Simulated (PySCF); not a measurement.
# C3H4O2, SMILES `O=C1CCO1`: electronic structure

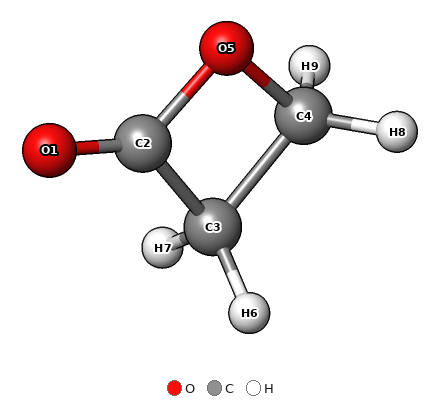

The molecule, with its atoms numbered as below. No frequency check shows the geometry to be a minimum.

Coordinates in Å:

```
O1      -1.8072   -0.0031   -0.0006
C2      -0.6210   -0.0108    0.0003
C3       0.4736   -1.0645    0.0003
C4       1.3935    0.1614   -0.0007
O5       0.2475    1.0325    0.0007
H6       0.5038   -1.6867    0.8911
H7       0.5022   -1.6890   -0.8876
H8       1.9979    0.3127    0.8933
H9       1.9963    0.3104   -0.8977
```

## 1. Bonding charge

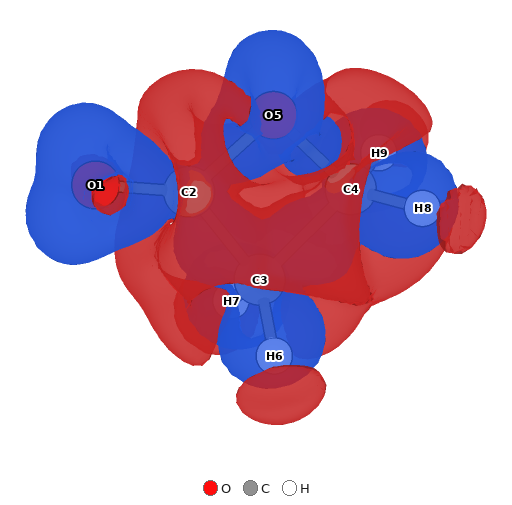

Deformation density (molecule less spherical, spin-averaged free atoms at the same positions), surfaces at ±0.04 e/Å³; blue: gain, red: loss.

PySCF calculation, PBE0/6-311+G**, gas phase; geometry: GFN2-xTB.

Q: How much density has each bond gained at its critical point, relative to the free atoms?

A: C4–H8 and C4–H9: +0.77 e/Å³ at the bond critical point (bond length 1.09 Å). C3–H7 and C3–H6: +0.70 e/Å³ at the bond critical point (bond length 1.09 Å). O1–C2: +0.68 e/Å³ at the bond critical point (bond length 1.19 Å). C2–C3: +0.51 e/Å³ at the bond critical point (bond length 1.52 Å). C3–C4: +0.47 e/Å³ at the bond critical point (bond length 1.53 Å). C2–O5: +0.25 e/Å³ at the bond critical point (bond length 1.36 Å). C4–O5: +0.06 e/Å³ at the bond critical point (bond length 1.44 Å); up to 0.6 Å beside the axis the gain reaches +0.33 e/Å³. In all, 2.2 electrons gather in the regions of gain relative to the promolecule. A small or negative value marks a very polar bond, one between electron-rich atoms, whose free-atom densities already overlap strongly, a long bond to a heavier atom, or a closed-shell contact such as a hydrogen bond.

Q: Where do the Hirshfeld charges lie?

A: The highest Hirshfeld charge is on C2 (+0.20 e), the lowest on O1 (−0.26 e).

```tsv
atom	charge (e)
O1	−0.26
C2	+0.20
C3	−0.08
C4	+0.01
O5	−0.13
H6	+0.07
H7	+0.07
H8	+0.06
H9	+0.06
```

## 2. Bond critical points

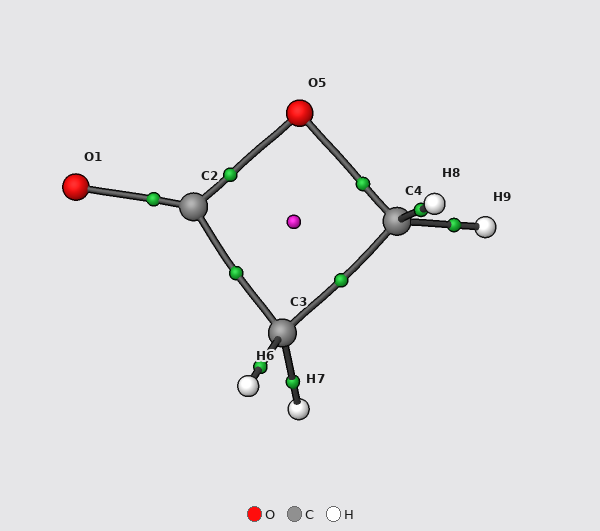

Molecular graph of the electron density (QTAIM): bond paths, bond critical points (green), ring points (magenta, if any); weak paths are dashed.

Q: How many critical points of each kind are there, and does the count close?

A: 9 nuclei, 9 bond, 1 ring and 0 cage critical points: 9 − 9 + 1 − 0 = 1, as the Poincaré–Hopf relation requires.

Q: Tabulate density, Laplacian, ellipticity and energy density at the bond critical points (atomic units).

A:
```
           bond  length (Å)  ρ (a.u.)  ∇²ρ (a.u.)     ε  H (a.u.)
          O1–C2       1.186     0.433       +0.06  0.08    −0.747
          C2–O5       1.357     0.300       −0.51  0.00    −0.437
C4–H8 (2 alike)       1.090     0.285       −0.99  0.03    −0.284
C3–H7 (2 alike)       1.086     0.277       −0.94  0.01    −0.276
          C2–C3       1.519     0.253       −0.60  0.05    −0.215
          C4–O5       1.439     0.248       −0.42  0.00    −0.326
          C3–C4       1.533     0.244       −0.55  0.00    −0.199
```

Q: What kind of interaction is C4–O5?

A: Shared-shell (covalent): ρ = 0.248, ∇²ρ = −0.42, H = −0.326 a.u.

## 3. Local ionisation energy

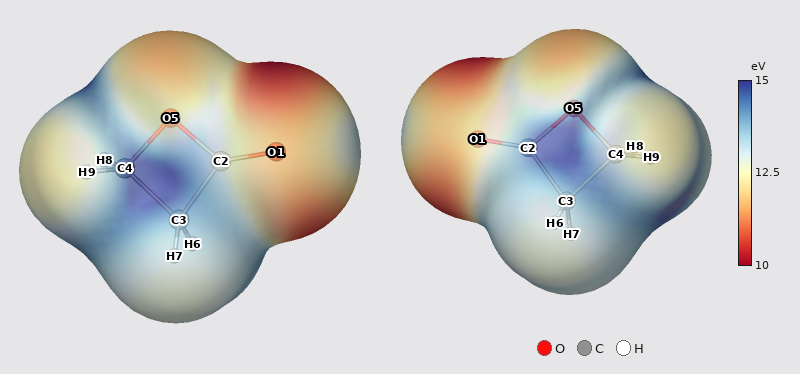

Average local ionisation energy on the surface of electron density 0.001 a.u. (back view left, front view right).

Q: Where are the most loosely bound electrons on this surface?

A: The lowest value is 10.0 eV, 1.9 Å from O1. Further minima include 10.4 eV, 1.8 Å from O1; 11.5 eV, 1.8 Å from O5, and at like points elsewhere; 12.2 eV, 1.3 Å from H9, and at like points elsewhere. For comparison, the highest occupied orbital lies at −8.3 eV.

## 4. Excited states

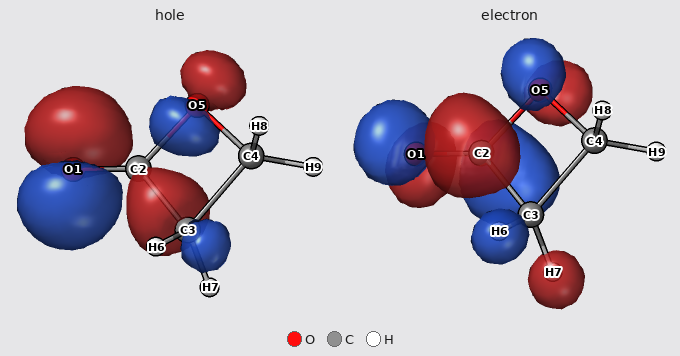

Leading natural transition orbital pair of S₁ (TDA singlet states); the surfaces enclose about 78 % of each orbital's density.

PySCF calculation, PBE/def2-SVPD, gas phase; geometry: GFN2-xTB.

Q: Give its energy and the atoms that hole and electron lie on.

A: 5.82 eV (213 nm), f = 0.001 (very weak); the leading pair carries 100 %; hole on O1 (62 %), O5 (13 %) and C2 (11 %), electron on C2 (39 %), O1 (27 %) and O5 (15 %); their centroids lie 0.5 Å apart. In canonical orbitals it is mainly HOMO → LUMO (100 %). The HOMO–LUMO gap is 5.60 eV.

## 5. Stretching a bond

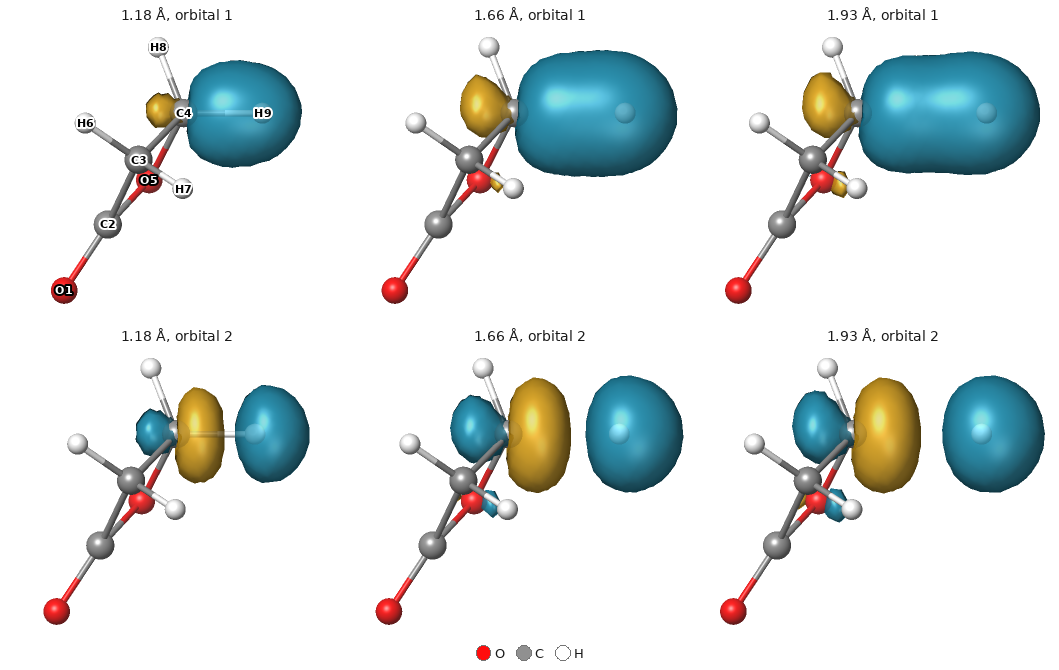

Rigid stretch of the C4–H9 bond. The two CASSCF(2,2) natural orbitals nearest half filling (orbital 1 the more occupied).

PySCF calculation, def2-SVP basis, gas phase; geometry: GFN2-xTB.

Q: How do the occupations change along the stretch?

A: 1.18 Å: 1.98 and 0.02; 1.66 Å: 1.90 and 0.10; 1.93 Å: 1.82 and 0.18. At the longest distance computed (3.00 Å) they are 1.28 and 0.72, and the effective number of unpaired electrons is 1.7.

Q: Where does the UHF solution part from RHF?

A: Between 1.44 Å (⟨S²⟩ = 0, the two coincide) and 1.66 Å (⟨S²⟩ = 0.05); at 3.00 Å ⟨S²⟩ is 0.99 and UHF lies 3.5 eV below RHF.

Q: How much energy does the stretch cost?

A: By CASSCF, 4.3 eV from the lowest point of the scan (1.07 Å) to 3.00 Å; RHF gives 7.4 eV from its own lowest point. The fragments aren't relaxed and dynamic correlation is missing, so this isn't a bond dissociation energy.

Cost: 3 timed runs behind this (inputs of 9 atoms) took 28 s to 4.5 min of wall time each, on one thread of Intel Xeon at 2.5 GHz (Skylake/Cascade Lake). The hosts were shared with other jobs, which can slow a run.
